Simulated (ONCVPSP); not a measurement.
**Pseudopotential generation for Ni: ONCV, PBEsol**

Task: generate the file, and judge it by its errors in other configurations, its logarithmic derivatives, its ghosts and its cutoff.

The numbers are computed with ONCVPSP 4.0.1.1 (patched build) (PBEsol, scalar-relativistic, spin-unpolarised reference atom).

**1. Starting point**

Typed settings, in words:

| Item | Value |
| --- | --- |
| element | nickel (Ni, Z = 28) |
| type | optimised norm-conserving Vanderbilt (ONCV) |
| frozen core | [Ar] |
| valence charge | 10 |
| reference configuration | 3d8 4s1 4p1 |
| partial waves | 4s: rc 2.35 bohr, ncon 4, nbas 9, qcut 3.6 1/bohr, 1 projector; 4p: rc 2.85 bohr, ncon 4, nbas 8, qcut 2.5 1/bohr, 3 projectors, debl 3.2 Ha; 3d: rc 1.45 bohr, ncon 3, nbas 8, qcut 12.4 1/bohr, 2 projectors, debl 0.5 Ha |
| local potential | polynomial inside 1.20 bohr (lpopt 5, dvloc0 0 Ha) |
| core correction | Teter function, fcfact 3.75, rcfact 1 |

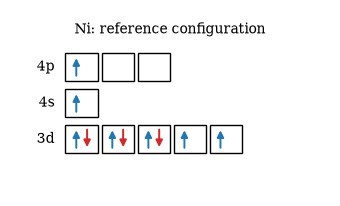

The outer shells as boxes. The arrows follow Hund's rule for the drawing; the calculation itself is spin-unpolarised.

**2. The generation run**

File Ni.dat:

```
# ATOM AND REFERENCE CONFIGURATION
# atsym  z   nc   nv     iexc    psfile
  Ni 28.00    5    3  -116133      upf
#
#   n    l    f
    1    0    2.00
    2    0    2.00
    2    1    6.00
    3    0    2.00
    3    1    6.00
    3    2    8.00
    4    0    1.00
    4    1    1.00
#
# PSEUDOPOTENTIAL AND OPTIMIZATION
# lmax
    2
#
#   l,   rc,      ep,       ncon, nbas, qcut
    0    2.35    0.00    4    9    3.60
    1    2.85    0.00    4    8    2.50
    2    1.45    0.00    3    8   12.40
#
# LOCAL POTENTIAL
# lloc, lpopt,  rc(5),   dvloc0
    4    5    1.20    0.00
#
# VANDERBILT-KLEINMAN-BYLANDER PROJECTORs
# l, nproj, debl
    0    1    1.10
    1    3    3.20
    2    2    0.50
#
# MODEL CORE CHARGE
# icmod, fcfact, rcfact
    3    3.75    1.00
#
# LOG DERIVATIVE ANALYSIS
# epsh1, epsh2, depsh
   -2.00    5.00    0.02
#
# OUTPUT GRID
# rlmax, drl
    6.00    0.01
#
# TEST CONFIGURATIONS
# ncnf
    4
# nvcnf
#   n    l    f
    3
    3    2    8.00
    4    0    2.00
    4    1    0.00
#
    3
    3    2    8.00
    4    0    1.00
    4    1    0.00
#
    3
    3    2    8.00
    4    0    0.00
    4    1    0.00
#
    3
    3    2    8.00
    4    0    0.00
    4    1    1.00
#
```

The run is started by

```
$ oncvpsp.x < Ni.dat > Ni.out
```

The output, Ni.out (without the consistency checks and plot data):

```text
ONCVPSP  (Optimized Norm-Conservinng Vanderbilt PSeudopotential)
scalar-relativistic version 4.0.1.1, modified

#   n    l    f        energy (Ha)
    1    0    2.00    -3.0157677E+02
    2    0    2.00    -3.6114657E+01
    2    1    6.00    -3.1091565E+01
    3    0    2.00    -4.1436074E+00
    3    1    6.00    -2.6913756E+00
    3    2    8.00    -3.9786537E-01
    4    0    1.00    -2.5334737E-01
    4    1    1.00    -7.7591784E-02

Reference configufation results
  iterations    31
  all-electron total energy (Ha)   -1.51906567D+03

Begin loop to  construct optimized pseudo wave functions
and semi-local pseudopoentials for all angular momenta

Calculating optimized projector #   1

 for l=   0

    Fraction of norm inside rc  0.419409
    Optimizing pswf for qcut=   3.61 a_B^-1,  ecut=   6.51 Ha
    Residual kinetic energy error=  7.77D-05 Ha

    Energy error per electron        Cutoff
         Ha          eV             Ha
         0.01000     0.27211        3.10
         0.00100     0.02721        4.82
         0.00010     0.00272        6.60
         0.00001     0.00027       28.97

   Wellstate for l =  1  n =  7
     eigenvalue =   3.1224
     asymptotic potential =   3.6224
     half-point radius =  4.7233

   Wellstate for l =  1  n =  9
     eigenvalue =   6.3224
     asymptotic potential =   6.8224
     half-point radius =  4.8132

Calculating optimized projector #   1

 for l=   1

    Fraction of norm inside rc  0.289645
    Optimizing pswf for qcut=   2.49 a_B^-1,  ecut=   3.11 Ha
    Residual kinetic energy error=  1.25D-04 Ha

    Energy error per electron        Cutoff
         Ha          eV             Ha
         0.01000     0.27211        0.87
         0.00100     0.02721        1.50
         0.00010     0.00272        3.66
         0.00001     0.00027       21.74

Calculating optimized projector #   2

 for l=   1

    Fraction of norm inside rc  0.211813
    Optimizing pswf for qcut=   2.49 a_B^-1,  ecut=   3.11 Ha
    Residual kinetic energy error=  4.05D-01 Ha

    Energy error per electron        Cutoff
         Ha          eV             Ha
         0.01000     0.27211        6.83
         0.00100     0.02721       17.74
         0.00010     0.00272       32.17
         0.00001     0.00027       36.53

Calculating optimized projector #   3

 for l=   1

    Fraction of norm inside rc  0.138002
    Optimizing pswf for qcut=   2.49 a_B^-1,  ecut=   3.11 Ha
    Residual kinetic energy error=  1.46D+00 Ha

    Energy error per electron        Cutoff
         Ha          eV             Ha
         0.01000     0.27211       11.84
         0.00100     0.02721       17.98
         0.00010     0.00272       38.42
         0.00001     0.00027       43.21

   Wellstate for l =  2  n =  4
     eigenvalue =   0.1021
     asymptotic potential =   0.6021
     half-point radius = 12.6954

Calculating optimized projector #   1

 for l=   2

    Fraction of norm inside rc  0.824757
    Optimizing pswf for qcut=  12.40 a_B^-1,  ecut=  76.93 Ha
    Residual kinetic energy error=  1.26D-07 Ha

    Energy error per electron        Cutoff
         Ha          eV             Ha
         0.01000     0.27211       45.40
         0.00100     0.02721       53.83
         0.00010     0.00272       61.15
         0.00001     0.00027       66.57

Calculating optimized projector #   2

 for l=   2

    Fraction of norm inside rc  0.014230
    Optimizing pswf for qcut=  12.40 a_B^-1,  ecut=  76.93 Ha
    Residual kinetic energy error=  2.19D-09 Ha

    Energy error per electron        Cutoff
         Ha          eV             Ha
         0.01000     0.27211       27.49
         0.00100     0.02721       40.23
         0.00010     0.00272       50.19
         0.00001     0.00027       58.27

Construct Vanderbilt / Kleinmman-Bylander projectors

B matrix Hermiticity error, ll=   1
   1   2    3.9773E-05
   1   3    9.4808E-05
   2   3   -1.3140E-04

  Orthonormal projector coefficients  6.4053E+00  2.0823E+00  4.7819E-01

B matrix Hermiticity error, ll=   2
   1   2    1.9914E-05

  Orthonormal projector coefficients -1.0532E+01 -2.7844E+00

Model core correction analysis
  based on d2Exc/dn_idn_j

d2excae - all-electron derivatives

   -2.699535D-02   -7.393270D-03   -3.019532D-03
   -7.391232D-03   -3.508429D-02   -2.611968D-02
   -3.018500D-03   -2.611040D-02   -3.164883D-02

d2excps - pseudofunction derivatives with no core correction

   -4.608270D-02   -8.238650D-03   -3.264842D-03
   -8.236262D-03   -3.567481D-02   -2.618325D-02
   -3.263819D-03   -2.617491D-02   -3.158275D-02

rms 2nd derivative error    6.379111E-03

rmatch, rhocmatch    0.9327    8.5309

Teter function model core charge with specified parameters

d2excps - pseudofunction derivatives with core correction

   -4.034420D-02   -8.188547D-03   -3.248754D-03
   -8.186155D-03   -3.567219D-02   -2.618251D-02
   -3.247729D-03   -2.617416D-02   -3.158255D-02

rms 2nd derivative error    4.471134E-03

Pseudoatom total energy  -37.030113

Diagnostic tests using Vanderbilt-Kleinman-Bylander pseudopotentials
  1 or more projectors used as specified by nproj input data

   l    rcore       rmatch      e in        delta e   norm test  slope test

   0   2.3573929   2.4289685  -0.2533474  -0.0000007   0.9999997   1.0000091

   1   2.8547452   2.9414215  -0.0775918   0.0000000   1.0000015   0.9999816
   1   2.8547452   2.9414215   3.1224082   0.0000139   1.0001108   1.0001108
   1   2.8547452   2.9414215   6.3224082   0.0001407   1.0001547   1.0001547

   2   1.4520967   1.4961855  -0.3978654  -0.0000062   1.0001240   1.0001315
   2   1.4520967   1.4961855   0.1021346  -0.0000012   1.0002083   1.0002083

 Testing for bound ghosts
   n   l    E NL Schr. Eq   E Basis Diag.   E Cutoff

       0                       -1.789068     46.95  WARNING - GHOST(-)
   1   0       -0.253348       -0.251023     46.95

   2   1       -0.077592       -0.071640     48.27

   3   2       -0.397872       -0.396297    163.55

 Testing for highly-localized positive-energy ghosts
       l    <radius>/rc     E Basis Diag.   E Cutoff

       1        0.816831        7.574222     48.27  WARNING - GHOST(+)

Test configuration 0

   n   l     f        eae           eps        diff
   1   0  2.0000 -301.57677348
   2   0  2.0000  -36.11465724
   2   1  6.0000  -31.09156462
   3   0  2.0000   -4.14360742
   3   1  6.0000   -2.69137557
   3   2  8.0000   -0.39786537   -0.39787155   -6.18D-06
   4   0  1.0000   -0.25334737   -0.25334812   -7.49D-07
   4   1  1.0000   -0.07759178   -0.07759178    0.00D+00

    Total energies and differences
      AE_ref= -1.51906567D+03  AE_tst= -1.51906567D+03  dif=  0.00D+00
      PS_ref= -3.70301129D+01  PS_tst= -3.70301129D+01  dif= -7.74D-13
      PSP excitation error=  7.74D-13

Test configuration 1

   n   l     f        eae           eps        diff
   1   0  2.0000 -301.50409289
   2   0  2.0000  -36.04595739
   2   1  6.0000  -31.02262425
   3   0  2.0000   -4.07099776
   3   1  6.0000   -2.61856205
   3   2  8.0000   -0.32709799   -0.32776629   -6.68D-04
   4   0  2.0000   -0.20809704   -0.20810456   -7.52D-06

    Total energies and differences
      AE_ref= -1.51906567D+03  AE_tst= -1.51923584D+03  dif= -1.70D-01
      PS_ref= -3.70301129D+01  PS_tst= -3.72003839D+01  dif= -1.70D-01
      PSP excitation error=  9.90D-05

Test configuration 2

   n   l     f        eae           eps        diff
   1   0  2.0000 -301.84076310
   2   0  2.0000  -36.37529413
   2   1  6.0000  -31.35257772
   3   0  2.0000   -4.40592003
   3   1  6.0000   -2.95400625
   3   2  8.0000   -0.65982914   -0.65927686    5.52D-04
   4   0  1.0000   -0.48425497   -0.48452210   -2.67D-04

    Total energies and differences
      AE_ref= -1.51906567D+03  AE_tst= -1.51889271D+03  dif=  1.73D-01
      PS_ref= -3.70301129D+01  PS_tst= -3.68570630D+01  dif=  1.73D-01
      PSP excitation error= -8.67D-05

Test configuration 3

   n   l     f        eae           eps        diff
   1   0  2.0000 -302.23184236
   2   0  2.0000  -36.75496809
   2   1  6.0000  -31.73320281
   3   0  2.0000   -4.79274460
   3   1  6.0000   -3.34120912
   3   2  8.0000   -1.04147512   -1.03781038    3.66D-03

    Total energies and differences
      AE_ref= -1.51906567D+03  AE_tst= -1.51825836D+03  dif=  8.07D-01
      PS_ref= -3.70301129D+01  PS_tst= -3.62228581D+01  dif=  8.07D-01
      PSP excitation error=  5.15D-05

Test configuration 4

   n   l     f        eae           eps        diff
   1   0  2.0000 -301.90145784
   2   0  2.0000  -36.43233331
   2   1  6.0000  -31.40976582
   3   0  2.0000   -4.46681516
   3   1  6.0000   -3.01494027
   3   2  8.0000   -0.71822064   -0.71646752    1.75D-03
   4   1  1.0000   -0.30827552   -0.30841150   -1.36D-04

    Total energies and differences
      AE_ref= -1.51906567D+03  AE_tst= -1.51868275D+03  dif=  3.83D-01
      PS_ref= -3.70301129D+01  PS_tst= -3.66472556D+01  dif=  3.83D-01
      PSP excitation error=  5.81D-05
```

Run time: 6.5 s. Hardware: 1 thread of Neoverse-N1, shared host.

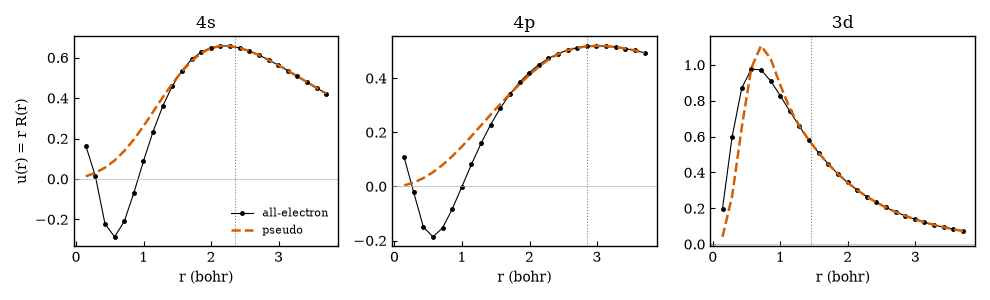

All-electron and pseudo partial waves (4s, 4p, 3d), with the matching radii dotted. The curves join 26 sampled radii, too few to resolve the innermost nodes.

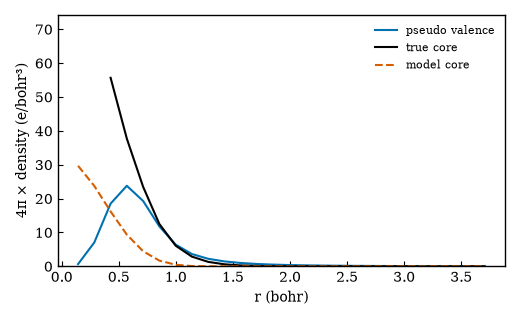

Valence density, true core and model core. The true core is left out near the nucleus, where the program caps it.

**3. Transferability, from the output's test configurations**

Excitation and ionisation energies from 3d8 4s1 4p1, with the error of the potential.

| valence configuration | charge | ΔE all-electron (eV) | error AE − PS (meV) |
| --- | --- | --- | --- |
| 3d8 4s2 4p0 | 0 | -4.631 | +2.7 |
| 3d8 4s1 4p0 | +1 | 4.707 | -2.4 |
| 3d8 4s0 4p0 | +2 | 21.968 | +1.4 |
| 3d8 4s0 4p1 | +1 | 10.420 | +1.6 |

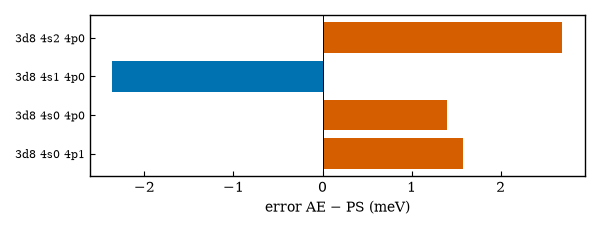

Error of the potential in each test configuration.

**4. Logarithmic derivatives**

Taken from the files of the generation run. The phase is arctan(r·R′/R) of the radial function R, unwrapped, with energies in Ha. A pole is an energy at which the radial function vanishes at the test radius. The pseudo phase is shifted by a multiple of π to meet the all-electron one at the reference energy. Levels narrower than the energy grid can be missing from the poles. The last column is the largest difference on the grid between −0.5 and +0.5 Ha.

```tsv
channel	radius (bohr)	reference (Ha)	poles AE	poles PS	window around the reference with phases within 0.05 rad (Ha)	largest difference near zero (rad)
s	2.39	-0.25	0.83	-1.78, 0.81, 4.54	-1.7 to 1.7	0.002
p	2.89	-0.08	0.68, 3.75	0.68, 3.75	the whole range	0.001
d	1.47	-0.40	0.16	0.16	the whole range	0.000
```

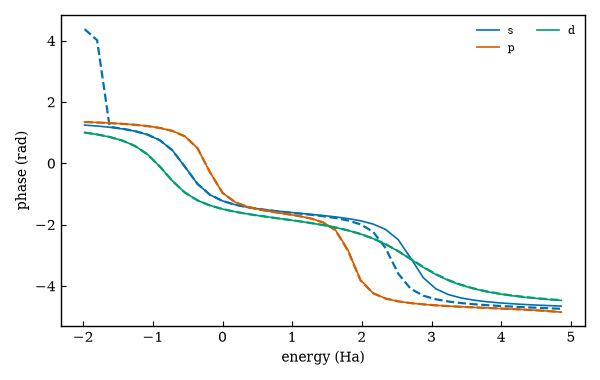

All-electron (solid) and pseudo (dashed) phases against energy.

**5. Convergence and ghost test**

Read off the output, the cutoffs (Ha) at which the residual kinetic energy of the hardest occupied pseudo-wave falls to 1 and 0.1 mHa per electron: 54 Ha and 61 Ha.

The program's own ghost test: GHOST(-) flagged for s at -48.7 eV; GHOST(+) flagged for p at 206.1 eV.

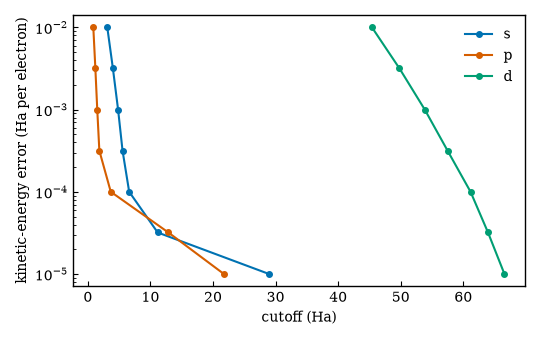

Convergence profile of the first projector's wave in each channel.

**6. Summary of results**

| quantity | value |
| --- | --- |
| cutoffs for 1 and 0.1 mHa per electron, occupied waves | 54 Ha and 61 Ha |
| bound ghosts | s at -48.68 eV |
| GHOST(+) flags | p at 206 eV |
| largest test error (AE − PS) | +2.7 meV, for 3d8 4s2 4p0 |
| largest phase difference near zero energy, channels read | 0.002 rad |
| rms error of d²Exc/dn², without and with the model core | 6.38 and 4.47 mHa |

**Reading.** It has a bound ghost (s), a state that the atom doesn't have, and that rules the file out. The worst unpolarised test, 3d8 4s2 4p0, is off by 2.7 meV on 4.6 eV; by total energies transferability rates as very good. Atomic tests can pass in spite of a ghost, since they solve only for the levels asked. It counts as hard, with 54 Ha needed at the looser tolerance. At the looser tolerance the 3d wave is the slowest; 4s needs 5 Ha. Near zero energy the phases of the channels with partial waves agree within 0.002 rad. The pseudo curves have a pole with no partner nearby in the atom's: s at -1.78 Ha. The program also flags highly localised states, GHOST(+) (p). All of this concerns the isolated atom, not yet a solid.
